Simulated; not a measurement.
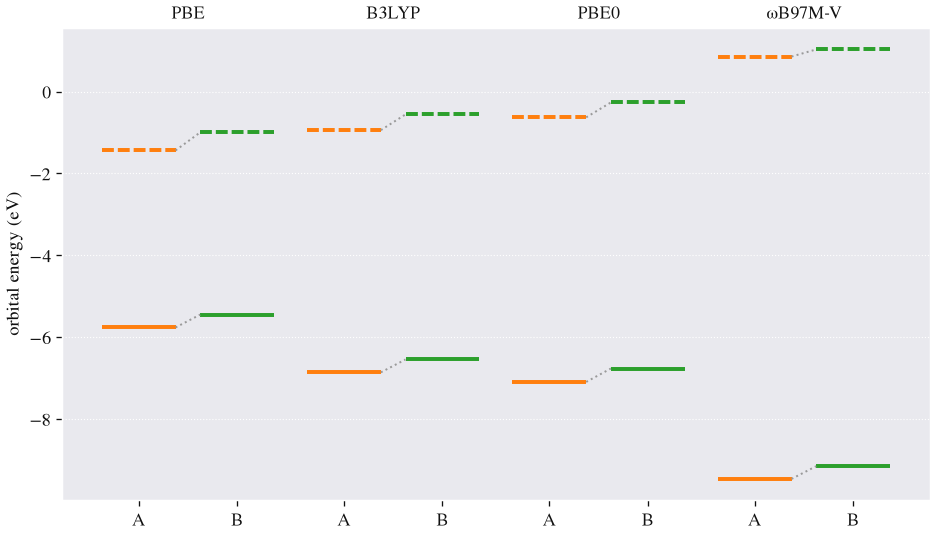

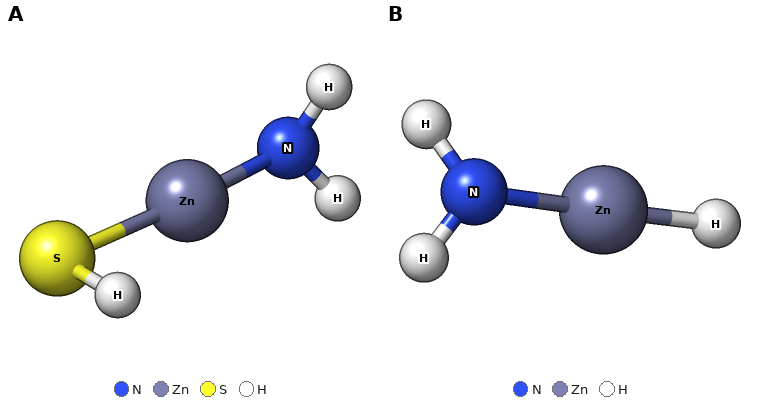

One change: A, ZnNH₃S (SMILES [NH2][Zn][SH]), becomes B, ZnNH₃ (SMILES [NH2][ZnH]). SH on Zn is replaced by H. HOMO (solid) and LUMO (dashed) computed in def2-TZVPP at PBE0-D4/def2-TZVP geometries, both minima by their frequencies, gas phase. Empty levels above zero depend strongly on the basis.

What does the change do to HOMO and LUMO?

Answer. PBE: the HOMO rises by 0.31 eV, the LUMO rises by 0.44 eV, and the separation goes from 4.33 to 4.45 eV. B3LYP: the HOMO rises by 0.31 eV, the LUMO rises by 0.38 eV, and the separation goes from 5.92 to 5.99 eV. PBE0: the HOMO rises by 0.33 eV, the LUMO rises by 0.36 eV, and the separation goes from 6.46 to 6.50 eV. ωB97M-V: the HOMO rises by 0.31 eV, the LUMO rises by 0.17 eV, and the separation goes from 10.32 to 10.18 eV.

Do the functionals agree on the effect?

Answer. They agree on the direction for both levels; the HOMO shift lies between 0.31 and 0.33 eV and the LUMO shift between 0.17 and 0.44 eV, while the separations themselves differ by up to 6.0 eV between functionals.
